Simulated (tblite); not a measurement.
## Geometry relaxation, with input and output: GeHSCl2

- system: GeHSCl2, multiplicity 2, SMILES [SH][Ge]([Cl])[Cl]
- method: GFN2-xTB, R-SCC (tblite 0.8.0)

The geometry comes from this level: GFN2-xTB.

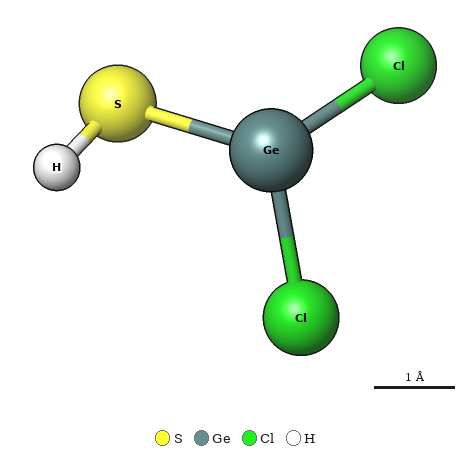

**Figure 1.** The structure as given in the input (ball-and-stick view, seen at a tilt). Sticks mark near contacts. Bond lengths as drawn: Cl–Ge 2.17 to 2.19 Å, Ge–S 2.33 Å and H–S 1.33 Å.

### Input (xtb_job.py)
```python
import json
import numpy as np
from ase import Atoms
from ase.units import Bohr
from tblite.ase import TBLite
from ase.units import kJ, mol as mol_
from ase.units import Debye
from ase.optimize import BFGSLineSearch

system = Atoms(["S", "Ge", "Cl", "Cl", "H"], positions=Bohr * np.array([
    [0.262445, 3.079724, -0.644075],
    [-0.111229, -0.863680, 1.284012],
    [3.733891, -2.160770, 1.818124],
    [-1.661220, -3.408877, -1.592793],
    [-2.223886, 3.353602, -0.865287],
]))
start = system.get_positions()

system.calc = TBLite(method="GFN2-xTB", charge=0, multiplicity=2, verbosity=0)
opt = BFGSLineSearch(system, trajectory="opt.traj", logfile="-")
done = opt.run(fmax=0.05, steps=300)
print("converged:", done, "after", opt.nsteps, "steps")
print(f"Potential energy: {system.get_potential_energy() / (kJ / mol_):.6f} kJ/mol")
print(f"Dipole: {np.linalg.norm(system.get_dipole_moment()) / Debye:.4f} D")
print("Charges:", np.round(system.get_charges(), 4))
print("Final positions (angstrom):")
for a in system:
    print(f"{a.symbol:<2} {a.x:12.6f} {a.y:12.6f} {a.z:12.6f}")
print(f"largest displacement {np.linalg.norm(system.positions - start, axis=1).max():.4f} angstrom")
json.dump(dict(energy=system.get_potential_energy(), forces=system.get_forces().tolist(), dipole=system.get_dipole_moment().tolist(), charges=system.get_charges().tolist(),
               symbols=system.get_chemical_symbols(), start=start.tolist(), final=system.positions.tolist(), success=bool(done)), open("results.json", "w"))
```

Run on 1 thread of Intel Xeon @ 2.50GHz (Skylake/Cascade Lake), 189 GiB of memory available, shared host.

Launch command:
```bash
python xtb_job.py
```

### Log
```
Step[ FC]     Time          Energy          fmax
BFGSLineSearch:    0[  0] 20:02:46     -405.586308       0.0476
converged: True after 0 steps
Potential energy: -39133.129954 kJ/mol
Dipole: 2.3143 D
Charges: [-0.2402  0.3506 -0.1389 -0.1539  0.1824]
Final positions (angstrom):
S      0.138880     1.629720    -0.340830
Ge    -0.058860    -0.457040     0.679470
Cl     1.975890    -1.143430     0.962110
Cl    -0.879080    -1.803900    -0.842870
H     -1.176830     1.774650    -0.457890
largest displacement 0.0000 angstrom
```

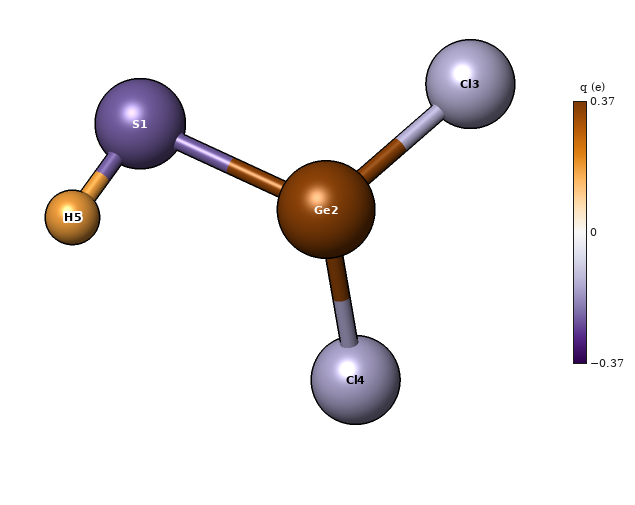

**Figure 2.** Mulliken charges, as the colour of each atom (ball-and-stick view, seen on its broad side; atoms are numbered from 1 in the order of the input). By element: S −0.24, Ge +0.35, Cl −0.15 to −0.14 and H +0.18 e.

### Summary

| quantity | value |
| --- | --- |
| outcome | converged |
| total energy | −14.905022 hartree |
| largest force | 0.048 eV/Å |
| dipole moment | 2.31 D |
| wall time | 1.8 s |
| peak memory | 0.11 GiB |

### Remarks

Settings chosen away from the usual ones: optimiser. The record of the run, not the program, notes: no spin polarisation.
